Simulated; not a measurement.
# Ti4CN3: one candidate structure, part 2 of 3

Aim: relax Ti4CN3 from this start, VCu3S4 type (P-43m, No. 215), and see where it ends.

DFT PBE, scalar-relativistic, plane waves, PAW.

### 3 Coarse relaxation

input.yaml

```yaml
crystal:
  lattice:
    - [4.3648314911, 0.0, 0.0]
    - [0.0, 4.3648314911, 0.0]
    - [0.0, 0.0, 4.3648314911]
  atoms:
    - { symbol: Ti, position: [0.235, 0.235, 0.235] }
    - { symbol: Ti, position: [0.235, 0.765, 0.765] }
    - { symbol: Ti, position: [0.765, 0.765, 0.235] }
    - { symbol: Ti, position: [0.765, 0.235, 0.765] }
    - { symbol: C, position: [0.0, 0.0, 0.0] }
    - { symbol: "N", position: [0.5, 0.0, 0.0] }
    - { symbol: "N", position: [0.0, 0.5, 0.0] }
    - { symbol: "N", position: [0.0, 0.0, 0.5] }
basis:
  ecutwfc: 420
kpoints:
  mp_grid: { grid: [4, 4, 4] }
hamiltonian:
  xc: pbe
scf:
  occupations: { method: gaussian, width: 0.1 }
  lower_state_search: "off"
output:
  forces: true
  stress: true
  eigenvalues: true
relax:
  adjacent_minimum: "off"
  f_tol: 0.04
  max_steps: 70
  cell: { stress_tol: 0.4 }
```

Run with:

```bash
$ dft run input.yaml --threads 1 --pin off --max-ram 2560MiB --backend cpu --events-out ev --progress --plain --runs-dir out
```

What it wrote:

```text
Warning: RAYON_NUM_THREADS=1 ignored (pool sized by the plan → 1); use --threads N
Engine: dft, aarch64-unknown-linux-gnu
Pseudopotentials: kind: paw
Pseudopotential: Ti, paw, valence charge 12, recommended cutoff 420 eV (normal), Ti.paw
Pseudopotential: C, paw, valence charge 4, recommended cutoff 420 eV (normal), C.paw
Pseudopotential: N, paw, valence charge 5, recommended cutoff 420 eV (normal), N.paw
Functional definition: PBE
  parameter kappa = 0.804
  parameter beta = 0.06672455060314922
  exchange = pbe_x(kappa = kappa, mu = beta*pi^2/3)
  correlation = pbe_c(beta = beta)
Crystal: 8 atoms, lattice volume = 83.158 Å³
Basis set: ecut = 420 eV, 1647 PW (Γ), exchange–correlation on 60×60×60 points (8 copies of the dense FFT grid, shifted against one another)
Bands: 42, of which v1, the nominal top of the filled ones, is band 34 counted from 1 (33 counted from 0)
Symmetry: 24 space group operations
Space group: P-43m (ITA 215), of the structure as read, at distance tolerance 4.4e-5 Å
k-points: 10 of 64 (time reversal used)
Non-local potential: Ti, projectors of the file, l = 0: 3, l = 1: 2, l = 2: 3, l = 3: 1
Non-local potential: C, projectors of the file, l = 0: 2, l = 1: 2, l = 2: 1
Non-local potential: N, projectors of the file, l = 0: 2, l = 1: 2, l = 2: 1
PAW form: soft (Blöchl's): semilocal exchange-correlation on the pseudo side does not see the compensation charge
PAW one-centre angular grid: Ti, 590 points (default); XC on 64 Gauss nodes
PAW one-centre angular grid: C, 110 points (default); XC on 64 Gauss nodes
PAW one-centre angular grid: N, 110 points (default); XC on 64 Gauss nodes
Initial density: superposition of atomic densities (neutral atoms: chi_scale 0, normalization atom), corrected by the library's trained network
Initial wavefunctions: pseudopotential atomic-orbital guess
Functional: x = pbe(κ = 0.804, μ = 0.2195149727645171), c = pbe(β = 0.06672455060314922)
SCF iter   1: F=—  HF=-11401.014942 eV  |F-HF|=—  |Δ(HF+E_count)|=         —  Δρ=1.11e-2  dr2=8.10e-2  ethr=1.77e-3  ⟨swp⟩=5.8  Hψ=1678  notcnv=0
preconditioner: auto → Kerker (q_TF=auto, 2.632 Å⁻¹)  [metal: Δε(μ)=0.068 eV  Ē_g=8.174 eV  σ=0.100 eV  W_gap=0.35  n_scr=26 (ndim 8)  ℏωp=24.1 eV  f_vac=0.000  D(μ)=6.91/eV (n_scr^D=80)]
SCF iter   2: F=—  HF=-11401.007134 eV  |F-HF|=—  |Δ(HF+E_count)|=   7.81e-3  Δρ=5.54e-3  dr2=2.11e-2  ethr=1.21e-4  ⟨swp⟩=2.0  Hψ=582  notcnv=0  defer=24
SCF iter   3: F=—  HF=-11401.007118 eV  |F-HF|=—  |Δ(HF+E_count)|=   1.57e-5  Δρ=1.93e-3  dr2=4.02e-3  ethr=3.15e-5  ⟨swp⟩=1.6  Hψ=403  notcnv=0  defer=24
SCF iter   4: F=—  HF=-11401.007017 eV  |F-HF|=—  |Δ(HF+E_count)|=   1.01e-4  Δρ=5.86e-4  dr2=2.95e-4  ethr=6.00e-6  ⟨swp⟩=2.1  Hψ=527  notcnv=0  defer=24
SCF iter   5: F=—  HF=-11401.007024 eV  |F-HF|=—  |Δ(HF+E_count)|=   6.93e-6  Δρ=1.28e-4  dr2=9.40e-6  ethr=4.40e-7  ⟨swp⟩=2.0  Hψ=540  notcnv=0  defer=24
SCF iter   6: F=—  HF=-11401.007100 eV  |F-HF|=—  |Δ(HF+E_count)|=   7.59e-5  Δρ=2.90e-5  dr2=5.48e-7  ethr=1.40e-8  ⟨swp⟩=2.4  Hψ=638  notcnv=0  defer=24
SCF iter   7: F=-11401.007100 eV  HF=-11401.007100 eV  |F-HF|=8.53e-9  |Δ(HF+E_count)|=   1.86e-7  Δρ=6.58e-6  dr2=2.99e-8  ethr=1.49e-10  ⟨swp⟩=9.5  Hψ=1697  notcnv=0
SCF 1 converged in 7 iterations: F = -11401.007100 eV  dr2 = 2.99e-8
relax step   1: F+E_penalty+E_count = -11401.00709974 eV  Δ(F+E_penalty+E_count) = +0.000e0 eV  max|allowed force component| = 2.104e0 eV/Å  Δτ_max = 0.0000 Å  P = +70.978 GPa  Ω = 83.158 Å³  (7 SCF iters, dr2 threshold 1.00e-7 eV, accepted)
Crystal: 8 atoms, lattice volume = 96.003 Å³
Basis set: ecut = 420 eV, 1863 PW (Γ), exchange–correlation on 60×60×60 points (8 copies of the dense FFT grid, shifted against one another)
Initial density: handed on by an earlier stage of this run
Initial wavefunctions: those handed on with the density
iter 1 solved again at ethr=8.99e-4 eV; its pass at ethr=3.10e-3 eV (dr2=6.02e-1 eV) is discarded
SCF iter   1: F=—  HF=-11404.531918 eV  |F-HF|=—  |Δ(HF+E_count)|=         —  Δρ=2.46e-2  dr2=6.04e-1  ethr=8.99e-4  ⟨swp⟩=1.0  Hψ=2475  notcnv=0
preconditioner: auto → Kerker (q_TF=auto, 2.570 Å⁻¹)  [metal: Δε(μ)=0.061 eV  Ē_g=7.518 eV  σ=0.100 eV  W_gap=0.33  n_scr=26 (ndim 8)  ℏωp=22.4 eV  f_vac=0.000  D(μ)=8.39/eV (n_scr^D=92)]
SCF iter   2: F=—  HF=-11404.442417 eV  |F-HF|=—  |Δ(HF+E_count)|=   8.95e-2  Δρ=9.32e-3  dr2=7.91e-2  ethr=8.99e-4  ⟨swp⟩=2.0  Hψ=621  notcnv=0
SCF iter   3: F=—  HF=-11404.435859 eV  |F-HF|=—  |Δ(HF+E_count)|=   6.56e-3  Δρ=3.22e-3  dr2=1.05e-2  ethr=1.18e-4  ⟨swp⟩=2.0  Hψ=626  notcnv=0
SCF iter   4: F=—  HF=-11404.436422 eV  |F-HF|=—  |Δ(HF+E_count)|=   5.63e-4  Δρ=8.78e-4  dr2=1.00e-3  ethr=1.57e-5  ⟨swp⟩=2.1  Hψ=558  notcnv=0  defer=2
SCF iter   5: F=—  HF=-11404.436750 eV  |F-HF|=—  |Δ(HF+E_count)|=   3.28e-4  Δρ=3.29e-4  dr2=8.90e-5  ethr=1.49e-6  ⟨swp⟩=2.0  Hψ=554  notcnv=0  defer=2
SCF iter   6: F=—  HF=-11404.436960 eV  |F-HF|=—  |Δ(HF+E_count)|=   2.09e-4  Δρ=7.48e-5  dr2=6.41e-6  ethr=1.33e-7  ⟨swp⟩=2.0  Hψ=560  notcnv=0  defer=2
SCF iter   7: F=-11404.436962 eV  HF=-11404.436963 eV  |F-HF|=3.54e-7  |Δ(HF+E_count)|=   3.13e-6  Δρ=2.55e-5  dr2=7.97e-7  ethr=1.19e-9  ⟨swp⟩=7.2  Hψ=1955  notcnv=0
SCF 2 converged in 7 iterations: F = -11404.436962 eV  dr2 = 7.97e-7
relax step   2: F+E_penalty+E_count = -11404.43696235 eV  Δ(F+E_penalty+E_count) = -3.430e0 eV  max|allowed force component| = 7.625e-1 eV/Å  Δτ_max = 0.0420 Å  P = +29.545 GPa  Ω = 96.003 Å³  energy of the carried Pulay correction = -2.756e-2 eV  (7 SCF iters, dr2 threshold 8.00e-7 eV, accepted)
Crystal: 8 atoms, lattice volume = 109.117 Å³
Basis set: ecut = 420 eV, 2103 PW (Γ), exchange–correlation on 60×60×60 points (8 copies of the dense FFT grid, shifted against one another)
iter 1 solved again at ethr=4.68e-4 eV; its pass at ethr=3.10e-3 eV (dr2=3.13e-1 eV) is discarded
SCF iter   1: F=—  HF=-11405.681672 eV  |F-HF|=—  |Δ(HF+E_count)|=         —  Δρ=1.86e-2  dr2=3.15e-1  ethr=4.68e-4  ⟨swp⟩=1.2  Hψ=2585  notcnv=0
preconditioner: auto → Kerker (q_TF=auto, 2.515 Å⁻¹)  [metal: Δε(μ)=0.020 eV  Ē_g=7.145 eV  σ=0.100 eV  W_gap=0.11  n_scr=26 (ndim 8)  ℏωp=21.0 eV  f_vac=0.000  D(μ)=10.31/eV (n_scr^D=122)]
SCF iter   2: F=—  HF=-11405.642516 eV  |F-HF|=—  |Δ(HF+E_count)|=   3.92e-2  Δρ=7.72e-3  dr2=4.55e-2  ethr=4.68e-4  ⟨swp⟩=2.0  Hψ=537  notcnv=0
SCF iter   3: F=—  HF=-11405.643773 eV  |F-HF|=—  |Δ(HF+E_count)|=   1.26e-3  Δρ=2.90e-3  dr2=9.26e-3  ethr=6.79e-5  ⟨swp⟩=2.6  Hψ=591  notcnv=0
SCF iter   4: F=—  HF=-11405.644708 eV  |F-HF|=—  |Δ(HF+E_count)|=   9.36e-4  Δρ=7.64e-4  dr2=1.04e-3  ethr=1.38e-5  ⟨swp⟩=1.9  Hψ=454  notcnv=0
SCF iter   5: F=—  HF=-11405.644965 eV  |F-HF|=—  |Δ(HF+E_count)|=   2.57e-4  Δρ=3.56e-4  dr2=1.35e-4  ethr=1.56e-6  ⟨swp⟩=2.0  Hψ=568  notcnv=0
SCF iter   6: F=—  HF=-11405.643490 eV  |F-HF|=—  |Δ(HF+E_count)|=   1.47e-3  Δρ=7.47e-5  dr2=5.35e-6  ethr=2.01e-7  ⟨swp⟩=2.0  Hψ=564  notcnv=0
SCF iter   7: F=-11405.643495 eV  HF=-11405.643495 eV  |F-HF|=1.02e-7  |Δ(HF+E_count)|=   4.85e-6  Δρ=2.59e-5  dr2=6.86e-7  ethr=1.19e-9  ⟨swp⟩=6.9  Hψ=1908  notcnv=0
SCF 3 converged in 7 iterations: F = -11405.643495 eV  dr2 = 6.86e-7
relax step   3: F+E_penalty+E_count = -11405.64349520 eV  Δ(F+E_penalty+E_count) = -1.207e0 eV  max|allowed force component| = 9.921e-2 eV/Å  Δτ_max = 0.0541 Å  P = +6.116 GPa  Ω = 109.117 Å³  energy of the carried Pulay correction = -5.193e-2 eV  (7 SCF iters, dr2 threshold 8.00e-7 eV, accepted)
[... 11 lines left out ...]
relax step   4: F+E_penalty+E_count = -11405.71497110 eV  Δ(F+E_penalty+E_count) = -7.148e-2 eV  max|allowed force component| = 6.557e-2 eV/Å  Δτ_max = 0.0219 Å  P = +0.530 GPa  Ω = 113.650 Å³  energy of the carried Pulay correction = -5.961e-2 eV  (6 SCF iters, dr2 threshold 8.00e-7 eV, accepted)
[... 11 lines left out ...]
relax step   5: F+E_penalty+E_count = -11405.71565270 eV  Δ(F+E_penalty+E_count) = -6.816e-4 eV  max|allowed force component| = 1.963e-2 eV/Å  Δτ_max = 0.0019 Å  P = +0.128 GPa  Ω = 113.758 Å³  energy of the carried Pulay correction = -5.979e-2 eV  (6 SCF iters, dr2 threshold 7.02e-7 eV, accepted)
[... 12 lines left out ...]
relax step   6: F+E_penalty+E_count = -11406.05929779 eV  Δ(F+E_penalty+E_count) = -3.436e-1 eV  max|allowed force component| = 2.123e-2 eV/Å  Δτ_max = 0.0000 Å  P = +4.073 GPa  Ω = 113.758 Å³  stress off target by 4.07e0 GPa  SCF on the basis re-selected at this cell (its energy is not comparable with the rows above)  (7 SCF iters)
[... 12 lines left out ...]
relax step   7: F+E_penalty+E_count = -11406.10535865 eV  Δ(F+E_penalty+E_count) = -4.606e-2 eV  max|allowed force component| = 2.645e-3 eV/Å  Δτ_max = 0.0155 Å  P = +0.974 GPa  Ω = 117.268 Å³  energy of the carried Pulay correction = -7.376e-3 eV  (6 SCF iters, dr2 threshold 8.00e-7 eV, accepted)
[... 11 lines left out ...]
relax step   8: F+E_penalty+E_count = -11406.10591209 eV  Δ(F+E_penalty+E_count) = -5.534e-4 eV  max|allowed force component| = 5.553e-3 eV/Å  Δτ_max = 0.0066 Å  P = -0.020 GPa  Ω = 118.624 Å³  energy of the carried Pulay correction = -1.075e-2 eV  (6 SCF iters, dr2 threshold 8.00e-7 eV, accepted)
iter 1 solved again at ethr=4.14e-7 eV; its pass at ethr=3.10e-3 eV (dr2=2.77e-4 eV) is discarded
SCF iter   1: F=—  HF=-11406.116888 eV  |F-HF|=—  |Δ(HF+E_count)|=         —  Δρ=2.88e-4  dr2=1.20e-5  ethr=4.14e-7  ⟨swp⟩=3.3  Hψ=2656  notcnv=0
preconditioner: auto → Kerker (q_TF=auto, 2.481 Å⁻¹)  [metal: Δε(μ)=0.028 eV  Ē_g=6.975 eV  σ=0.100 eV  W_gap=0.16  n_scr=26 (ndim 8)  ℏωp=20.2 eV  f_vac=0.000  D(μ)=8.88/eV (n_scr^D=92)]
SCF iter   2: F=—  HF=-11406.117245 eV  |F-HF|=—  |Δ(HF+E_count)|=   3.57e-4  Δρ=1.44e-4  dr2=2.01e-6  ethr=1.79e-8  ⟨swp⟩=2.0  Hψ=585  notcnv=0
SCF iter   3: F=—  HF=-11406.117322 eV  |F-HF|=—  |Δ(HF+E_count)|=   7.78e-5  Δρ=3.49e-5  dr2=1.54e-7  ethr=2.99e-9  ⟨swp⟩=2.0  Hψ=595  notcnv=0
SCF iter   4: F=—  HF=-11406.117328 eV  |F-HF|=—  |Δ(HF+E_count)|=   5.06e-6  Δρ=2.95e-6  dr2=7.31e-9  ethr=2.31e-10  ⟨swp⟩=2.0  Hψ=596  notcnv=0
iter 5 did not close the SCF: its close was put off for the readings that it lacked (scf_convergence_deferred on its scf_iter line)
SCF iter   5: F=-11406.117328 eV  HF=-11406.117328 eV  |F-HF|=1.53e-9  |Δ(HF+E_count)|=   3.11e-9  Δρ=9.49e-7  dr2=1.42e-9  ethr=1.09e-11  ⟨swp⟩=2.0  Hψ=559  notcnv=0
SCF iter   6: F=-11406.117328 eV  HF=-11406.117328 eV  |F-HF|=1.36e-10  |Δ(HF+E_count)|=   1.70e-9  Δρ=3.44e-7  dr2=2.11e-10  ethr=2.12e-12  ⟨swp⟩=2.4  Hψ=1200  notcnv=0
SCF 9 converged in 6 iterations: F = -11406.117328 eV  dr2 = 2.11e-10
relax step   9: F+E_penalty+E_count = -11406.11732754 eV  Δ(F+E_penalty+E_count) = -1.142e-2 eV  max|allowed force component| = 5.362e-3 eV/Å  Δτ_max = 0.0000 Å  P = -0.022 GPa  Ω = 118.624 Å³  stress off target by 2.20e-2 GPa  SCF on the basis re-selected at this cell (its energy is not comparable with the rows above)  (6 SCF iters)
basis re-selected at this cell: Δ(F+E_penalty+E_count) = -1.142e-2 eV, ΔP = -0.001 GPa vs the last step (what re-selecting the basis moved, of the pressure what is left beyond the Pulay correction that the steps carried, after the strain that the cell walked since its last selection, with what the two solves' SCF thresholds leave and, on support functions, any second-order correction that the steps lacked; it is no measure of the basis error at this ecutwfc). This SCF's stress stands 2.20e-2 GPa from its target on what of the cell is left free (relax.cell.stress_tol is 4.00e-1 GPa) and its largest allowed force component is 5.36e-3 eV/Å (relax.f_tol is 4.00e-2 eV/Å): within both
SCF converged after 6 iterations
Free energy (F): -11406.117328 eV
Harris-Foulkes:  -11406.117328 eV  (|F-HF|=1.36e-10)
Internal energy: -11406.072918 eV  (E = F + TS)
E sigma→0 (E₀):  -11406.095123 eV
Entropy (-TS):   -0.044410 eV (-5.551 meV/atom)
Fermi energy:    9.694061 eV
--- Per-component energies (eV) ---
  E_band       = -821.491123
  E_kinetic    = 1573.481822
  E_local      = -5665.406880  (includes V_loc(G=0)·N_el)
  E_nonlocal   = 192.988648
  E_hartree    = 2299.718709
  E_xc         = -619.326654
  E_vxc        = -777.818247  (∫ρ·V_xc dr)
  E_paw        = -4668.996311  (= ΣΔE_a)
  E_vpaw       = -744.174989  (= ΣTr[D̂ρ^β])
  E_aug_tail   = 0.000781  (compensation charges beyond the density's cutoff)
  E_ewald      = -4518.533031
  E_smearing   = -0.044410  (= −TS)
  E_closure    = -0.000000  (closes the sum)
  Σ components = -11406.117328   (vs F -11406.117328, Δ=0.00e0)
--- Forces (eV/Å), atoms counted from 1 ---
  atom   1  Ti     0.00536188     0.00536188     0.00536188
  atom   2  Ti     0.00536188    -0.00536188    -0.00536188
  atom   3  Ti    -0.00536188    -0.00536188     0.00536188
  atom   4  Ti    -0.00536188     0.00536188    -0.00536188
  atom   5  C      0.00000000    -0.00000000    -0.00000000
  atom   6  N     -0.00000000    -0.00000000    -0.00000000
  atom   7  N      0.00000000    -0.00000000    -0.00000000
  atom   8  N      0.00000000     0.00000000    -0.00000000
  max |Σ_I F_I| component: 2.02e-17 eV/Å
--- Stress (GPa, compression-positive) ---
       -0.021953      -0.000000       0.000000
       -0.000000      -0.021953       0.000000
        0.000000       0.000000      -0.021953
  P = ⅓ Tr σ = -0.0220 GPa (-0.220 kbar)
--- Band table (eV; the first three rows and the last of 10) ---
  k-point 0: bands = ["-47.7628", "-47.7166", "-47.7166", "-47.7166", "-24.3326", "-24.1547", "-24.1547", "-24.0965", "-24.0965", "-24.0965", "-23.9809", "-23.9809", "-23.9809", "-23.9390", "-23.9390", "-23.9390", "-5.2803", "-4.2528", "-4.2528", "-0.3545", "3.7038", "3.7038", "3.7038", "5.0078", "5.0078", "5.0078", "6.9422", "6.9422", "6.9422", "7.9461", "7.9461", "7.9461", "8.4866", "9.1947", "9.1947", "10.8853", "10.8853", "11.4115", "11.4115", "11.4115", "11.6135", "11.6135"]
  k-point 1: bands = ["-47.7603", "-47.7191", "-47.7165", "-47.7165", "-24.3293", "-24.1488", "-24.1482", "-24.1019", "-24.1019", "-24.0882", "-23.9876", "-23.9738", "-23.9738", "-23.9582", "-23.9411", "-23.9411", "-5.1473", "-4.3718", "-4.2529", "-0.4533", "3.8105", "3.8105", "4.0679", "4.9641", "5.1488", "5.1488", "6.4956", "6.4956", "6.8679", "7.0550", "8.1106", "8.1106", "8.8113", "9.3459", "9.7734", "10.6025", "10.6640", "11.0198", "11.0198", "11.5036", "11.5904", "11.5904"]
  k-point 2: bands = ["-47.7574", "-47.7220", "-47.7165", "-47.7165", "-24.3260", "-24.1451", "-24.1411", "-24.1069", "-24.1069", "-24.0714", "-23.9949", "-23.9837", "-23.9659", "-23.9659", "-23.9443", "-23.9443", "-4.9393", "-4.5665", "-4.2531", "-0.5433", "3.9177", "3.9177", "4.3286", "5.4269", "5.4939", "5.4939", "5.9084", "5.9084", "6.0092", "6.7993", "8.2143", "8.2143", "9.0385", "9.5143", "10.2707", "10.3905", "10.4904", "10.6621", "10.6621", "11.4682", "11.6016", "11.6016"]
  k-point 9: bands = ["-47.7482", "-47.7214", "-47.7214", "-47.7214", "-24.3371", "-24.1844", "-24.1844", "-24.1844", "-24.0139", "-24.0139", "-23.9776", "-23.9776", "-23.9776", "-23.9493", "-23.9493", "-23.9493", "-4.5525", "-4.5525", "-4.5525", "-1.0322", "4.9932", "4.9932", "4.9932", "5.3568", "5.3568", "5.8711", "5.8711", "5.8711", "6.0932", "6.3563", "6.3563", "6.3563", "9.9779", "10.4781", "10.4781", "10.4781", "10.8613", "10.8613", "11.2173", "11.2173", "11.2173", "11.4437"]
--- Relaxed structure (7 steps of the walk, 7 accepted, 2 SCFs on fresh bases) ---
  F+E_penalty+E_count = -11406.11732754 eV   max|allowed force component| = 5.362e-3 eV/Å   (the final SCF, on the basis selected at the relaxed cell)
  cell:  # Å, volume = 118.6243 Å³
    - [4.913502876690271, 9.62964972193618e-34, -3.8518592728496085e-33]
    - [3.209883240645393e-34, 4.913502876690271, 6.0666799407446554e-33]
    - [-4.108651093083316e-33, 5.0395161427560545e-33, 4.913502876690271]
  atoms:
    - { symbol: Ti, position: [0.21672466269705595, 0.21672466269705595, 0.21672466269705595] }
    - { symbol: Ti, position: [0.21672466269705595, 0.783275337302944, 0.783275337302944] }
    - { symbol: Ti, position: [0.783275337302944, 0.783275337302944, 0.21672466269705595] }
    - { symbol: Ti, position: [0.783275337302944, 0.21672466269705595, 0.783275337302944] }
    - { symbol: C, position: [-7.017157806703013e-19, -1.8629622495671606e-20, -3.6638257574821023e-19] }
    - { symbol: N, position: [0.5, -1.8629622495671664e-20, -3.6638257574821066e-19] }
    - { symbol: N, position: [-7.017157806703008e-19, 0.5, -3.6638257574820984e-19] }
    - { symbol: N, position: [-7.01715780670301e-19, -1.8629622495671706e-20, 0.5] }
```

Run time: 36 s. Hardware: 1 thread of Arm Neoverse V2, shared host; peak memory 0.36 GiB.

Step by step:

```csv
step,energy from step 1 (eV/cell),largest force component (eV/Å),pressure (GPa),volume (Å³)
1,0.0000,2.1043,70.98,83.16
2,-3.4299,0.7625,29.55,96.00
3,-4.6364,0.0992,6.12,109.12
4,-4.7079,0.0656,0.53,113.65
5,-4.7086,0.0196,0.13,113.76
6,-5.0522,0.0212,4.07,113.76
7,-5.0983,0.0026,0.97,117.27
8,-5.0988,0.0056,-0.02,118.62
9,-5.1102,0.0054,-0.02,118.62
```

Step 1 is the start. Steps 6, 9 each repeat the geometry before them on a plane-wave basis chosen anew, so the energy can jump there without any move.

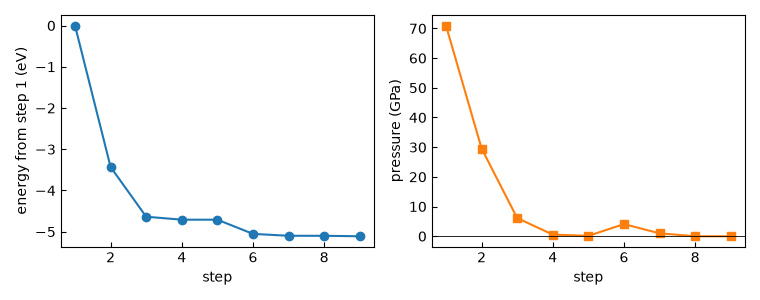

Energy and pressure along the relaxation.

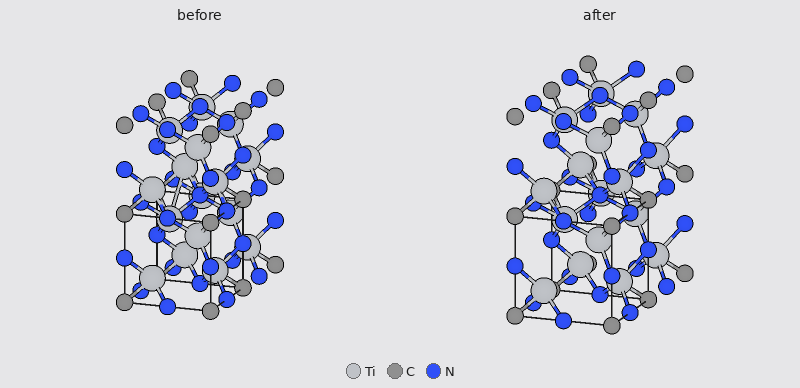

The structure before (left) and after (right) the relaxation, drawn at the same scale.

|  | before | after | change |
| --- | --- | --- | --- |
| a (Å) | 4.365 | 4.914 | +12.6 % |
| b (Å) | 4.365 | 4.914 | +12.6 % |
| c (Å) | 4.365 | 4.914 | +12.6 % |
| volume (Å³/atom) | 10.39 | 14.83 | +42.6 % |
| shortest distance (Å) | 1.777 | 1.844 | +3.8 % |
| space group (0.01 Å) | P-43m | P-43m | same |

The run keeps the 24 symmetry operations of the start, so it could not have lowered the symmetry.

(Part 2 of 3 ends here.)
